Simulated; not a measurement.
# The potential across KMgF₃ (001), MgF₂ faces, 5 units

A slab of KMgF₃ (001), MgF₂ faces, 5 units between vacuum on both sides (PBEsol, 8 × 8 k-points in the plane). The curve is the electrostatic potential energy of an electron, averaged over planes parallel to the surface; zero is the valence edge.

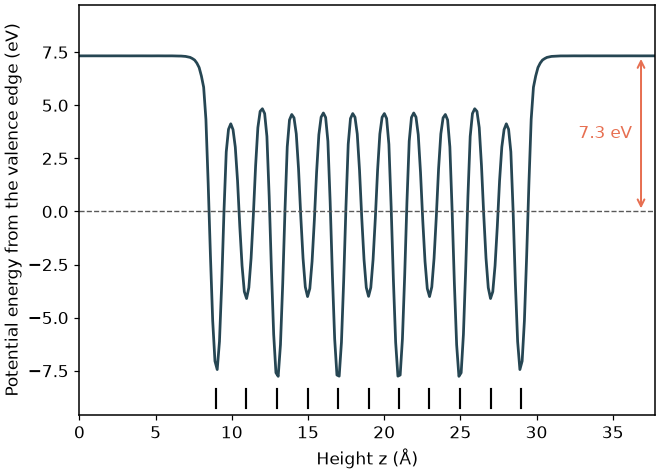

Away from the slab the potential is flat, and its height above the valence edge is the ionisation energy: 7.3 eV on both faces. The ticks at the foot mark the 11 atomic layers, 20.0 Å from the first to the last. Near the atoms the curve depends on how their cores are smoothed; only its flat parts count here. PBEsol puts the valence edge too high as a rule, so measured ionisation energies tend to be larger.

Unless a measurement is named, the values are calculated.

The run (relaxation of atoms and DOS, PBEsol, K5Mg6F17, 28 atoms, k-mesh 8×8×1, cutoff 420 eV) took 3.7 min on 4 threads of Arm Neoverse V2, shared host.
